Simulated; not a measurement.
C₂HAlO (SMILES O=C=[CH][Al])

| atom | x (Å) | y (Å) | z (Å) |
| --- | --- | --- | --- |
| C | 0.3622 | 0.5483 | 0.2613 |
| C | -0.6852 | -0.2359 | 0.2762 |
| Al | 1.8424 | 0.3803 | 1.5820 |
| O | -1.5654 | -0.9919 | 0.3906 |
| H | 0.4292 | 1.3244 | -0.5029 |

Geometry: PBE0-D3(BJ)/pcseg-1.

Level of theory: isolated molecule in a Gaussian basis; Kohn-Sham density functional theory, functional PBE0.

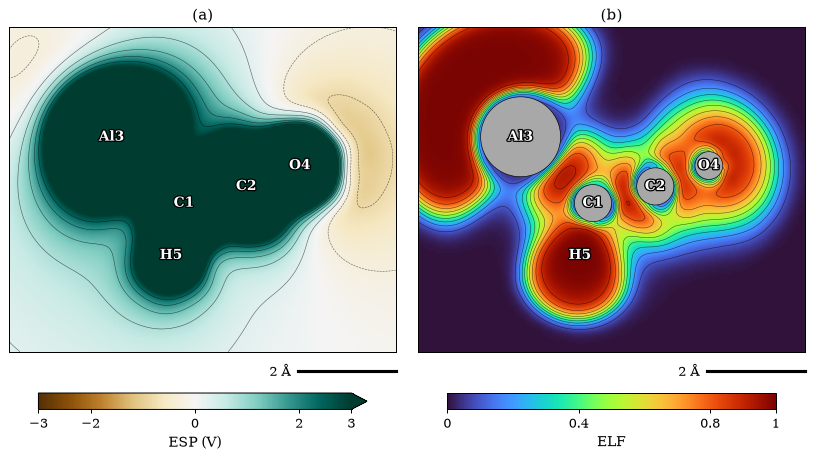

Figure 1. (a) electrostatic potential; (b) electron localisation function on the molecular plane. Grey discs cover the atomic cores in the ELF map.

Question: Read the bonding off the picture.

Answer: The plane passes through C, Al, O and H nuclei. C–O (1.17 Å): the ELF peaks at about 0.85 between the atoms: a multiple bond. C–C (1.31 Å): the ELF peaks at about 0.90 between the atoms; a multiple bond. C–Al (1.99 Å): the ELF peaks at about 0.90 between the atoms; a shared but strongly polarised pair. C–H (1.09 Å): the ELF climbs to about 1 towards the hydrogen, as it does in any bond to H: an ordinary covalent bond to hydrogen. The ELF also peaks beside O4, away from the bonds: lone-pair regions. In this plane, outside the dense part of the molecule, the potential is most negative (−1.1 V) near O4.

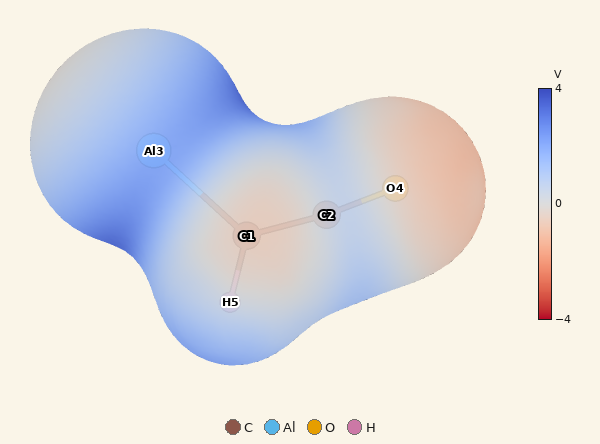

Figure 2. The molecular electrostatic potential painted on the density surface at 0.004 e/bohr³, seen across its widest extent; the colour scale runs from red (negative) to blue (positive).

Question: Which sites attract a positive test charge, and which a negative one?

Answer: A positive charge is drawn to the negative regions and a negative charge to the positive ones. The most negative region (about −1.1 V) lies over O4, the most positive (about +3.3 V) over Al3. O4 is a likely acceptor of a hydrogen bond.

Question: What dipole moment does the calculation give?

Answer: Its dipole moment is 1.80 D.

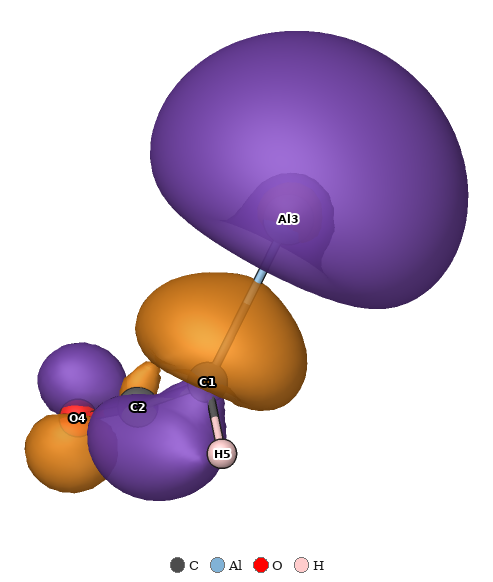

Figure 3. The HOMO at ±0.1 Å⁻³ᐟ² (orange and purple are the two phases), seen at an oblique angle.

Question: Where does this orbital lie, and at what energy?

Answer: It lies mainly on Al3 (about 75 %) and C1 (about 15 %); it is symmetric in the molecular plane (an in-plane orbital: σ, lone-pair or in-plane π type). Its energy is −6.44 eV.

Run time: the run behind this (5 atoms in its input) took 5.4 s of wall time on one thread of Arm Neoverse V1. Launch command: `dft run input.yaml --threads 1 --pin off --max-ram 2610MiB --events-out events.jsonl --progress --plain --runs-dir runs`. The host was shared, and the program was a development build.
